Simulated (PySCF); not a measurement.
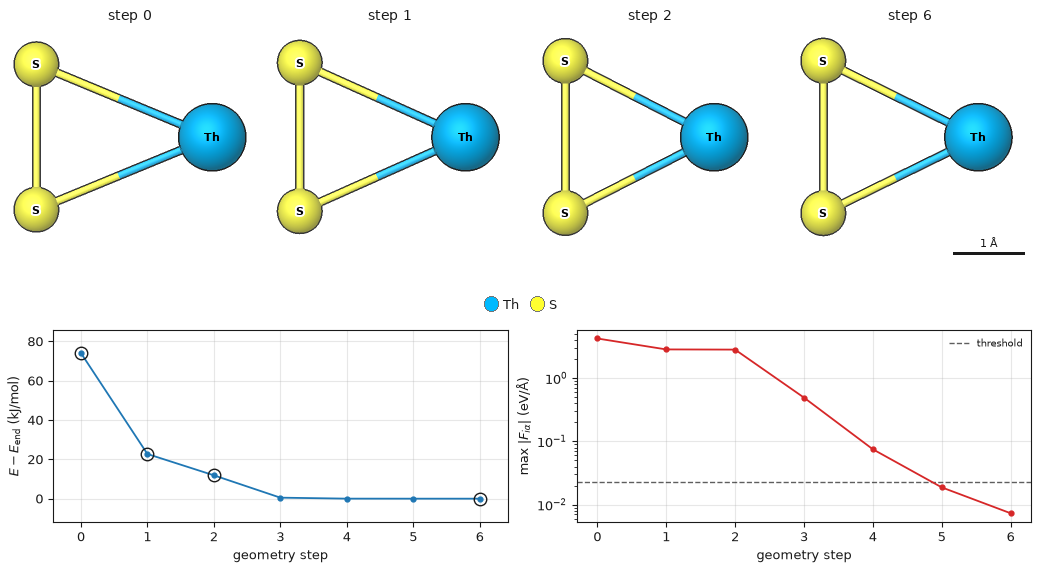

Frames of a relaxation of ThS$_{2}$ (charge +2), marked on the history of the run. Style: ball-and-stick. Shown face on.

Computed with RKS PBE, Th Stuttgart RSC 1997 with ECP60, S def2-SVP; non-relativistic Hamiltonian with scalar-relativistic core potentials; density fitting in PySCF. Set-up: symmetry kept (C2v).

**What happens along the run?**

The Th atom moves most after the best rigid fit: 0.20 Å. Largest moves by element: Th 0.20 Å, S 0.11 Å. Among the contacts that change: S–Th 2.723 → 2.472 Å, S–S 2.070 → 2.172 Å. Bond angles that change, for instance: S–Th–S 44.7° → 52.1°, Th–S–S 67.7° → 63.9°. Over 6 geometry steps the energy falls by 74.1 kJ/mol. The largest force component goes from 4.3 to 0.0073 eV/Å. The run took 35 s on 2 threads of Arm Neoverse V2 (shared host), peak memory 0.61 GiB. From step 0 to 1: the Th atom moves most (0.10 Å), energy −51.3 kJ/mol. From step 1 to 2: the Th atom moves most (0.16 Å), energy −10.8 kJ/mol. From step 2 to 6: the Th atom moves most (0.06 Å), energy −11.9 kJ/mol.

```csv
step,"E − E(0), kJ/mol","largest force component, eV/Å"
0,0.00,4.2556
1,-51.35,2.8572
2,-62.20,2.8383
3,-73.57,0.4940
4,-74.06,0.0752
5,-74.08,0.0188
6,-74.08,0.0073
```
